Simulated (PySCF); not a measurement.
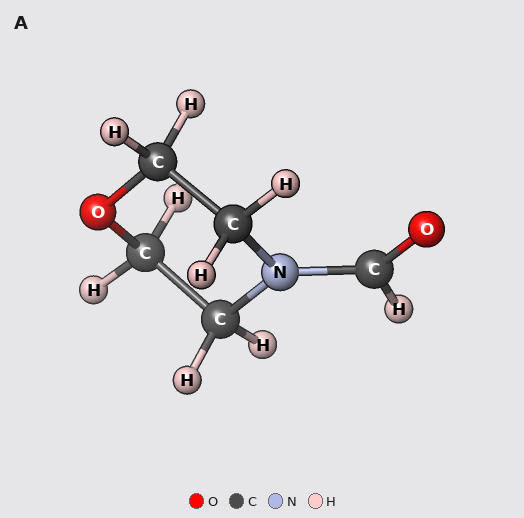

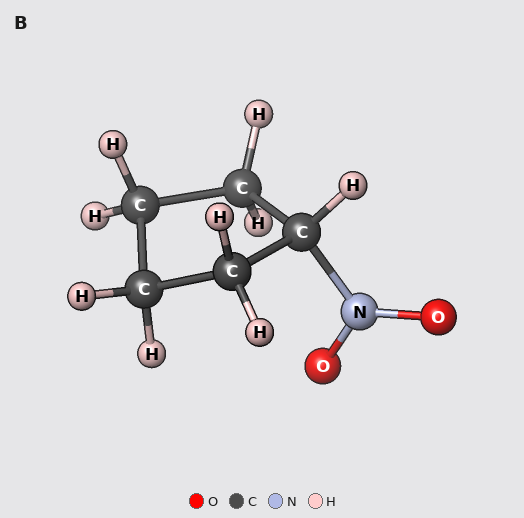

2 stationary structures of one formula. Geometries: PBE0-D3(BJ)/def2-SVP. Electronic energies: PBE0-D3(BJ)/def2-SVP (PySCF 2.14.0), without zero-point energy. No frequency run is at hand to confirm each as a minimum. Each is one conformer, not always the lowest.

Question: How are they related?

Answer: They are constitutional isomers of C5H9NO2: A `O=CN1CCOCC1`, B `O=[N+]([O-])C1CCCC1`.

Question: Rank them by energy, lowest first.

Answer: A is lowest; B lies 204.5 kJ/mol above it.

Time and hardware: of two timed runs behind this (PBE0-D3(BJ)/def2-SVP geometry optimisation), the shorter needed 81 s of wall time and the longer 2.2 min, on one thread of Arm Neoverse V1. Shared hosts.
